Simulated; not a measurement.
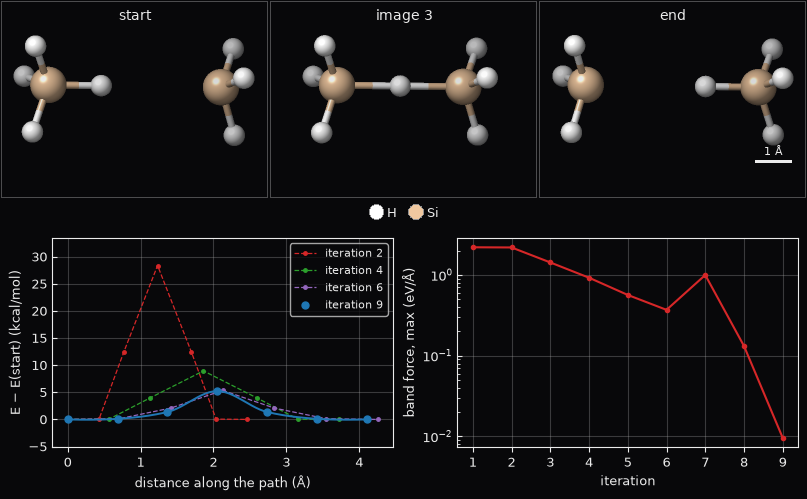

A search for the minimum-energy path of Si2H7 (multiplicity 2), made up of SiH$_{4}$ and SiH₃ by the nudged elastic band. Images are numbered from 0 (start) to 6 (end). The plot follows the band through its iterations. The picture is a ball-and-stick view, seen face on.

These are results of UKS PBE0-D4/def2-SVP, not measurements. Run with 5 movable images; climbing image.

**How did the profile develop, and is the result final?**

The run is converged, with reservations. The band converged in 9 iterations. The largest component of the band force went from 2.2 to 0.0096 eV/Å. The climbing image converged on the top of the path. The largest force component is 0.15 eV/Å at the start and 0.14 eV/Å at the end; unless such forces sit on atoms held in place, that end is no minimum, and the barrier measured from it can be far off. The first iteration put the highest image at 43.57 kcal/mol. The barrier is about 5.22 kcal/mol in both directions, with image 3 at the top; the ends have the same energy.

Limits of the set-up: the start holds two separate molecules, 3.4 Å apart at their closest, whose relative position is a soft coordinate.

Time and hardware: the run behind this (9 atoms in its input) took 88 s of wall time on 2 threads of Arm Neoverse V2. Launch command: `dft run in.yaml --threads 2 --pin off --events-out ev --progress --plain --max-ram 4352MiB`. The host was shared with other jobs. The program was a development build.
